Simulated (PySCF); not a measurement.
# C7H6F3−: runs on many settings, part 2 of 2

PySCF 2.14.0. Atoms count from 0.

## Step 5: J couplings: CAM-B3LYP/6-31G*

Job settings and geometry (Å):

```
{"job": {"kind": "j", "xc": "CAM-B3LYP", "basis": "6-31G*"}, "charge": -1, "multiplicity": 1}
C      2.850779    -0.897738     1.875110
C      2.262990    -0.645911     0.836066
C      1.685555    -0.419509    -0.533294
C      0.288621     0.026137    -0.322125
C     -0.774388    -0.809703    -0.319071
C     -2.176448    -0.508117     0.104053
C      0.101087     1.457206     0.041579
F     -0.791226     2.087490    -0.794305
F     -0.403043     1.693368     1.280639
F      1.203402     2.219066    -0.036976
H      2.278321     0.331959    -1.071894
H      1.698059    -1.355710    -1.107771
H     -0.593864    -1.837431    -0.605655
H     -2.436960    -1.092373     0.991033
H     -2.878992    -0.781636    -0.688513
H     -2.321491     0.541847     0.339713
```

Method: CAM-B3LYP/6-31G* indirect spin-spin coupling, non-relativistic, gas phase.

What it wrote:

```text
coarse grid: 14584 points
cycle   1  E = -569.2900497004  dE =  1.659e+00  |g| = 1.111e+00  |ddm| = 3.994e+00
cycle   2  E = -569.1386981418  dE =  1.514e-01  |g| = 1.459e+00  |ddm| = 2.731e+00
cycle   3  E = -569.5525372050  dE = -4.138e-01  |g| = 1.818e-01  |ddm| = 1.694e+00
cycle   4  E = -569.5599065326  dE = -7.369e-03  |g| = 8.777e-02  |ddm| = 2.588e-01
cycle   5  E = -569.5617130811  dE = -1.807e-03  |g| = 2.841e-02  |ddm| = 1.038e-01
cycle   6  E = -569.5619475018  dE = -2.344e-04  |g| = 5.795e-03  |ddm| = 3.359e-02
cycle   7  E = -569.5619637200  dE = -1.622e-05  |g| = 1.561e-03  |ddm| = 1.339e-02
cycle   8  E = -569.5619654074  dE = -1.687e-06  |g| = 6.307e-04  |ddm| = 4.858e-03
final grid: 145504 points
cycle   9  E = -569.5221997935  dE = -2.429e-05  |g| = 5.758e-03  |ddm| = 2.305e-02
cycle  10  E = -569.5221989392  dE =  8.543e-07  |g| = 6.599e-03  |ddm| = 9.410e-03
cycle  11  E = -569.5222062399  dE = -7.301e-06  |g| = 5.913e-04  |ddm| = 4.394e-03
cycle  12  E = -569.5222063089  dE = -6.899e-08  |g| = 2.913e-04  |ddm| = 7.670e-04
cycle  13  E = -569.5222063273  dE = -1.841e-08  |g| = 1.146e-04  |ddm| = 3.395e-04
cycle  14  E = -569.5222063306  dE = -3.296e-09  |g| = 1.380e-05  |ddm| = 1.129e-04
cycle  15  E = -569.5222063307  dE = -6.548e-11  |g| = 6.403e-06  |ddm| = 2.545e-05
converged SCF energy = -569.5222063307

Indirect spin-spin couplings (Hz)
  i      j    bonds     total        FC       PSO       DSO        SD
  0 C    8 F    5      1.157     0.865     0.107    -0.015     0.199
  0 C    9 F    5     -0.211     0.225    -0.311    -0.053    -0.072
  0 C   10 H    3      3.747     3.751     0.364    -0.368         -
  0 C   11 H    3      4.056     4.111     0.321    -0.377         -
  0 C   12 H    5     -0.325    -0.269     0.066    -0.122         -
  0 C   13 H    6      0.434     0.486     0.005    -0.057         -
  0 C   14 H    6      0.154     0.238     0.119    -0.203         -
  1 C    7 F    4     -3.857    -3.962     0.332    -0.212    -0.015
  1 C    8 F    4     -2.401    -2.240    -0.340     0.112     0.067
  1 C    9 F    4      0.268    -0.006     0.086     0.206    -0.018
  1 C   10 H    2    -10.044   -10.136     0.044     0.048         -
  1 C   11 H    2     -9.326    -9.371     0.038     0.007         -
  1 C   12 H    4     -2.591    -2.602    -0.066     0.077         -
  1 C   13 H    5      3.929     3.933     0.013    -0.017         -
  1 C   14 H    5      2.938     2.999     0.123    -0.184         -
  2 C    7 F    3      3.108     3.129     0.368    -0.168    -0.221
  2 C    8 F    3      1.532     1.746     0.129    -0.148    -0.195
  2 C    9 F    3      2.490     3.819    -1.514     0.242    -0.057
  2 C   10 H    1    153.194   151.464     0.626     1.104         -
  2 C   11 H    1    150.698   148.943     0.707     1.048         -
  2 C   12 H    3      5.227     5.260    -0.191     0.158         -
  2 C   13 H    4     -1.539    -1.473     0.130    -0.195         -
  2 C   14 H    4     -1.451    -1.381     0.158    -0.228         -
  2 C   15 H    4     -0.368    -0.280     0.141    -0.230         -
  3 C    7 F    2     18.511    18.953    -2.182     0.223     1.516
  3 C    8 F    2     11.264    10.968    -1.960     0.184     2.072
  3 C    9 F    2     29.700    29.228    -0.699     0.183     0.989
  3 C   10 H    2     -6.671    -6.642    -0.164     0.134         -
  3 C   11 H    2     -2.314    -2.141    -0.284     0.110         -
  3 C   12 H    2     -3.581    -1.871    -1.608    -0.102         -
  3 C   13 H    3     10.339    10.500     0.033    -0.194         -
  3 C   14 H    3     10.054    10.235     0.063    -0.244         -
  3 C   15 H    3      3.348     3.663    -0.494     0.179         -
  4 C    7 F    3      9.057    10.875    -0.499     0.083    -1.403
  4 C    8 F    3      4.467     6.368    -0.472     0.057    -1.486
  4 C    9 F    3      8.437     4.957     2.450    -0.315     1.345
  4 C   10 H    3      7.807     7.982     0.176    -0.350         -
  4 C   11 H    3      5.274     5.474    -0.360     0.159         -
  4 C   12 H    1    161.628   160.438     0.147     1.043         -
  4 C   13 H    2    -12.147   -12.122     0.035    -0.060         -
  4 C   14 H    2    -10.774   -10.674    -0.031    -0.069         -
  4 C   15 H    2     -4.612    -4.378    -0.210    -0.025         -
  5 C    7 F    4      1.091     1.037     0.015     0.151    -0.112
  5 C    8 F    4      1.914     1.891    -0.021     0.165    -0.121
  5 C    9 F    4     -0.221    -0.072     0.147    -0.279    -0.017
  5 C   10 H    4      0.323     0.421     0.189    -0.288         -
  5 C   11 H    4     -0.173    -0.098     0.113    -0.187         -
  5 C   12 H    2      2.816     2.981     0.052    -0.217         -
  5 C   13 H    1    139.972   138.174     1.046     0.751         -
  5 C   14 H    1    135.351   133.451     1.150     0.751         -
  5 C   15 H    1    142.902   141.239     0.780     0.882         -
  6 C    7 F    1   -246.150  -236.076   -20.629     1.575     8.979
  6 C    8 F    1   -255.787  -238.173   -26.378     1.591     7.172
  6 C    9 F    1   -239.688  -217.594   -29.870     1.593     6.183
  6 C   10 H    3      2.802     2.678    -0.236     0.360         -
  6 C   11 H    3      7.069     7.061     0.192    -0.184         -
  6 C   12 H    3      9.689     9.739     0.190    -0.240         -
  6 C   13 H    4     -2.125    -2.104     0.028    -0.049         -
  6 C   14 H    4     -1.795    -1.765     0.056    -0.086         -
  7 F    8 F    2    156.086   130.725   -21.588     0.257    46.693
  7 F    9 F    2    154.425   127.205   -19.555     0.220    46.555
  7 F   10 H    4     -1.353    -1.277     0.382    -0.309    -0.150
  7 F   11 H    4      0.190     0.697     0.641    -0.946    -0.202
  7 F   12 H    4     -5.462    -5.736     0.581    -1.127     0.819
  7 F   13 H    5      4.911     5.235     0.544    -0.820    -0.047
  7 F   14 H    5      5.628     5.837    -0.272     0.059     0.004
  7 F   15 H    5      2.911     2.552    -1.844     2.046     0.156
  8 F    9 F    2    150.798   128.419   -22.276     0.194    44.461
  8 F   10 H    4     -2.748    -2.047     0.450    -1.042    -0.109
  8 F   11 H    4      2.967     3.543     0.776    -1.306    -0.047
  8 F   12 H    4     -2.598    -2.744     0.577    -1.182     0.750
  8 F   13 H    5      4.097     4.265    -0.381     0.211     0.002
  8 F   14 H    5      2.442     2.700     0.560    -0.807    -0.011
  8 F   15 H    5      3.614     3.268    -1.959     2.125     0.180
  9 F   10 H    4      4.502     4.798    -1.967     1.894    -0.223
  9 F   11 H    4      0.990     1.640     0.458    -1.070    -0.037
  9 F   12 H    4      5.337     5.654     0.953    -1.352     0.083
  9 F   13 H    5     -0.933    -0.281     0.491    -1.159     0.016
  9 F   14 H    5     -0.773    -0.118     0.525    -1.190     0.011
 10 H   11 H    2    -13.561   -12.856     0.965    -1.670         -
 10 H   12 H    4     -1.388    -0.897     0.701    -1.191         -
 10 H   13 H    5      0.902     1.364     0.732    -1.194         -
 10 H   14 H    5      1.858     2.242     0.597    -0.981         -
 10 H   15 H    5     -0.381    -0.002     0.658    -1.037         -
 11 H   12 H    4      0.266    -0.407    -1.319     1.991         -
 11 H   15 H    5     -0.441    -0.025     0.628    -1.044         -
 12 H   13 H    3      4.989     5.333     0.158    -0.502         -
 12 H   14 H    3      5.035     5.332     0.091    -0.388         -
 12 H   15 H    3     11.633    12.758     1.395    -2.521         -
 13 H   14 H    2    -20.151   -19.219     1.394    -2.325         -
 13 H   15 H    2    -15.824   -14.904     1.054    -1.975         -
 14 H   15 H    2    -14.735   -13.797     1.084    -2.022         -
```

Wall time 37 s (1 thread of Arm Neoverse V2, shared host); peak memory 0.95 GiB.

The basis is not made for couplings: without tight functions at the nuclei these values are rough.

Beyond four bonds or across contacts, the largest of 1 Hz or more: F7–H14 5.6 Hz, F7–H13 4.9 Hz, F8–H13 4.1 Hz, C1–H13 3.9 Hz.

A choice of the couplings up to four bonds, sorted by the number of bonds, with means over like pairs; isotopes 13C, 19F, 1H:

| pair | bonds | J (Hz) | Fermi contact (Hz) | dihedral (°) |
| --- | --- | --- | --- | --- |
| C6–F7 | 1 | -247.2 | -230.6 | – |
| C4–H12 | 1 | 161.6 | 160.4 | – |
| C2–H10 | 1 | 151.9 | 150.2 | – |
| C5–H13 | 1 | 139.4 | 137.6 | – |
| F7–F8 | 2 | 153.8 | 128.8 | – |
| C3–F7 | 2 | 19.8 | 19.7 | – |
| H13–H14 | 2 | -16.9 | -16.0 | – |
| H10–H11 | 2 | -13.6 | -12.9 | – |
| C1–H10 | 2 | -9.7 | -9.8 | – |
| C4–H13 | 2 | -9.2 | -9.1 | – |
| C3–H10 | 2 | -4.5 | -4.4 | – |
| C3–H12 | 2 | -3.6 | -1.9 | – |
| C5–H12 | 2 | 2.8 | 3.0 | – |
| C6–H12 | 3 | 9.7 | 9.7 | 179 |
| C3–H13 | 3 | 7.9 | 8.1 | – |
| C4–F7 | 3 | 7.3 | 7.4 | – |
| H12–H13 | 3 | 7.2 | 7.8 | – |
| C4–H10 | 3 | 6.5 | 6.7 | – |
| C2–H12 | 3 | 5.2 | 5.3 | -8 |
| C6–H10 | 3 | 4.9 | 4.9 | – |
| C0–H10 | 3 | 3.9 | 3.9 | – |
| C2–F7 | 3 | 2.4 | 2.9 | – |
| C1–H12 | 4 | -2.6 | -2.6 | – |
| C1–F7 | 4 | -2.0 | -2.1 | – |
| C6–H13 | 4 | -1.3 | -1.3 | – |
| C2–H13 | 4 | -1.1 | -1.0 | – |

Means hide unlike values in this fixed geometry: C3–F7 from 11.3 to 29.7 Hz; C4–H13 from -12.1 to -4.6 Hz; C3–H10 from -6.7 to -2.3 Hz. They hold only if the pairs exchange fast.

The spin-dipole term was solved for some atoms only; pairs without it lack that part.

The response was solved for the nuclei of F, H alone, so couplings that need other nuclei can be missing.

Joined with the shifts from before (PBE0/pcSseg-1, unscaled), the couplings predict the line list below for 300 MHz.

1H NMR δ 5.36 (q, J = 7.2 Hz, 1H), 3.55 (s, 2H), 1.97 (dq, J = 7.2, 2.4 Hz, 3H).

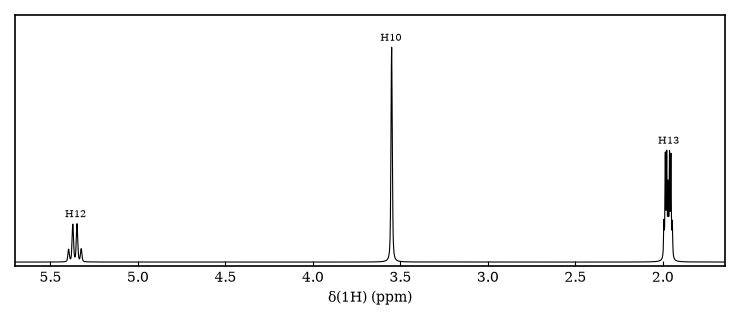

Simulated proton spectrum at 300 MHz, by exact diagonalisation of each spin system; lines 1.2 Hz wide, exchangeable protons uncoupled.

## Step 6: NMR shieldings: OPBE/3-21G in cyclohexane

Settings changed since step 5:

```diff
@@ -1,2 +1,2 @@
-{"job": {"kind": "j", "xc": "CAM-B3LYP", "basis": "6-31G*"}, "charge": -1, "multiplicity": 1}
+{"job": {"kind": "nmr", "xc": "OPBE", "basis": "3-21G", "solvent": "cyclohexane", "pop": true}, "charge": -1, "multiplicity": 1}
 C      2.850779    -0.897738     1.875110
```

With the program's defaults for keys left out, this is: GIAO OPBE/3-21G NMR shielding, non-relativistic, IEF-PCM cyclohexane.

What it wrote:

```text
coarse grid: 14584 points
cycle   1  E = -566.0978618313  dE =  1.036e+00  |g| = 1.007e+00  |ddm| = 4.325e+00
cycle   2  E = -564.3208267280  dE =  1.777e+00  |g| = 2.189e+00  |ddm| = 4.301e+00
cycle   3  E = -566.0259290498  dE = -1.705e+00  |g| = 1.031e+00  |ddm| = 3.917e+00
cycle   4  E = -566.2991679376  dE = -2.732e-01  |g| = 2.861e-01  |ddm| = 8.441e-01
cycle   5  E = -566.3074335662  dE = -8.266e-03  |g| = 2.691e-01  |ddm| = 5.437e-01
cycle   6  E = -566.3263067117  dE = -1.887e-02  |g| = 6.278e-02  |ddm| = 3.183e-01
cycle   7  E = -566.3269422475  dE = -6.355e-04  |g| = 3.849e-02  |ddm| = 1.164e-01
cycle   8  E = -566.3273725972  dE = -4.303e-04  |g| = 8.218e-03  |ddm| = 5.376e-02
cycle   9  E = -566.3273862601  dE = -1.366e-05  |g| = 1.973e-03  |ddm| = 1.147e-02
cycle  10  E = -566.3273867583  dE = -4.981e-07  |g| = 6.946e-04  |ddm| = 2.508e-03
final grid: 145504 points
cycle  11  E = -566.4166025751  dE = -2.714e-04  |g| = 1.416e-02  |ddm| = 6.361e-02
cycle  12  E = -566.4165678642  dE =  3.471e-05  |g| = 1.951e-02  |ddm| = 4.410e-02
cycle  13  E = -566.4166529532  dE = -8.509e-05  |g| = 3.511e-03  |ddm| = 2.344e-02
cycle  14  E = -566.4166550136  dE = -2.060e-06  |g| = 9.749e-04  |ddm| = 4.386e-03
cycle  15  E = -566.4166552345  dE = -2.210e-07  |g| = 3.676e-04  |ddm| = 1.482e-03
cycle  16  E = -566.4166552714  dE = -3.687e-08  |g| = 1.282e-04  |ddm| = 6.722e-04
cycle  17  E = -566.4166552752  dE = -3.794e-09  |g| = 5.885e-05  |ddm| = 2.084e-04
cycle  18  E = -566.4166552762  dE = -9.557e-10  |g| = 1.013e-05  |ddm| = 7.724e-05
converged SCF energy = -566.4166552762

GIAO shielding tensors (ppm)
atom      isotropic    diamagn.    paramagn.     s11        s22        s33       span
  0 C       53.289     268.104    -214.815    -66.724    -10.538    237.130    303.854
  1 C      133.995     259.972    -125.977     49.198     74.792    277.994    228.796
  2 C      178.576     242.611     -64.034    165.659    176.745    193.325     27.665
  3 C       95.093     250.351    -155.258     15.682    109.243    160.355    144.672
  4 C      102.064     248.811    -146.747     30.561    100.508    175.125    144.564
  5 C      190.105     248.391     -58.286    176.571    190.266    203.476     26.905
  6 C       80.554     240.682    -160.129     74.381     79.319     87.962     13.581
  7 F      268.705     471.759    -203.054    207.028    255.150    343.937    136.910
  8 F      261.317     472.534    -211.217    196.082    259.485    328.383    132.301
  9 F      295.285     470.946    -175.661    250.902    290.373    344.580     93.679
 10 H       29.640      30.673      -1.033     26.058     28.694     34.169      8.111
 11 H       29.809      30.716      -0.907     25.134     29.086     35.207     10.073
 12 H       27.789      31.906      -4.117     24.747     28.070     30.550      5.803
 13 H       31.105      29.604       1.501     27.003     28.603     37.709     10.705
 14 H       31.451      30.164       1.287     27.418     28.696     38.239     10.822
 15 H       30.673      29.642       1.032     25.357     32.516     34.146      8.789
```

It took 9.6 s on 1 thread of Arm Neoverse V2, shared host.

In short: σ C0 53.3, C6 80.6, C3 95.1, C4 102.1, H12 27.79, H10 29.72 ppm (means over like atoms).

## Step 7: Comparing the runs: NMR shifts

Isotropic shieldings (ppm) of some atoms, chosen among heavy atoms and hydrogens apart, means over like atoms, with basis size and wall time:

| run | C0 | C3 | C4 | C1 | H12 | H10 | F7 | functions | time |
| --- | --- | --- | --- | --- | --- | --- | --- | --- | --- |
| PBE0/pcSseg-1 | -7.6 | 42.8 | 57.8 | 97.9 | 26.36 | 28.16 | 235.7 | 200 | 28 s |
| OPBE/3-21G in cyclohexane | 53.3 | 95.1 | 102.1 | 134.0 | 27.79 | 29.72 | 275.1 | 102 | 9.6 s |

## Step 8: Comparing the runs: electronic excitations

Excitations and ground-state properties, with basis size and wall time:

| run | lowest singlet (eV) | brightest (eV) | f | gap (eV) | α (Å³) | functions | time |
| --- | --- | --- | --- | --- | --- | --- | --- |
| PBE0/def2-SVPD | 3.07 | 3.35 | 0.075 | 3.95 | 15.15 | 257 | 42 s |
| revPBE/3-21G | 1.71 | 2.92 | 0.094 | 1.44 | 11.47 | 102 | 16 s |

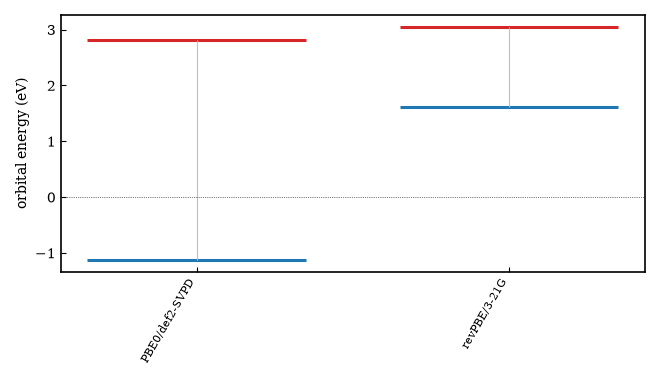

HOMO (blue) and LUMO (red) run by run.

## Step 9: Results

What follows sums up all 2 parts.

| quantity | value |
| --- | --- |
| 13C shifts against TMS (PBE0/pcSseg-1) | 194.5, 144.1, 138.1, 129.1, 89.0, 31.1, 19.4 ppm |
| 1H shifts against TMS (PBE0/pcSseg-1, means over atoms taken as alike) | 5.36, 3.55, 1.97 ppm |
| 19F shifts against CFCl3 (PBE0/pcSseg-1, means over atoms taken as alike) | -64.7 ppm |
| lowest singlet (PBE0/def2-SVPD) | 3.07 eV (404 nm), f = 0.007 |
| brightest single state of those computed | state 3, 3.35 eV, f = 0.075 |
| lowest triplet | 2.70 eV |
| largest coupling of the table (CAM-B3LYP/6-31G*) | 1J(C,F) C6–F7, -247.2 Hz (mean over like pairs) |
| range of the shielding of C0 | -7.6 to 53.3 ppm |
| range of the lowest singlet | 1.71 to 3.07 eV |

**Reading.** Single values in the summary come from the first sound run of each kind (PBE0/pcSseg-1; PBE0/def2-SVPD; CAM-B3LYP/6-31G*), which need not be the best level. At PBE0/pcSseg-1: The widest tensor belongs to C0: span 372 ppm, with a paramagnetic part of -295 ppm. The lowest singlet, at 3.07 eV, is HOMO−1→LUMO 0.67, HOMO→LUMO 0.32 and is weak; of the 6 states computed, the strongest absorption comes from state 3 at 3.35 eV. The lowest triplet lies 0.37 eV below the lowest singlet (triplets in Tamm-Dancoff, singlets in full TDDFT). The lowest singlet lies above −ε(HOMO); no detachment energy was computed, so the anion's states may not be bound. In the run at CAM-B3LYP/6-31G*, the largest coupling of the table is C6–F7 (mean over like pairs), -247.2 Hz, of which the Fermi-contact term gives -230.6 Hz. Couplings across rotatable bonds belong to this one conformer; where others are populated, the observed values are averages. Density functionals describe couplings to fluorine poorly, F–F couplings above all, so those rows are rough. In ppm, C0 moves most: its shielding spreads over 60.9 ppm, from -7.6 (PBE0/pcSseg-1) to 53.3 (OPBE/3-21G in cyclohexane). The lowest singlet runs from 1.71 eV (revPBE/3-21G) to 3.07 eV (PBE0/def2-SVPD), while the orbital gap spans 1.44 to 3.95 eV. The lowest state need not be the same one in every run. The runs solved for a few states only, so the brightest column depends on that window. Couplings from bases without tight functions are rough. At revPBE/3-21G the HOMO lies above zero (+1.61 eV), as often for anions in the gas phase: self-interaction error lifts it, or the electron is held by the finite basis alone; counter-ions and solvent are missing.
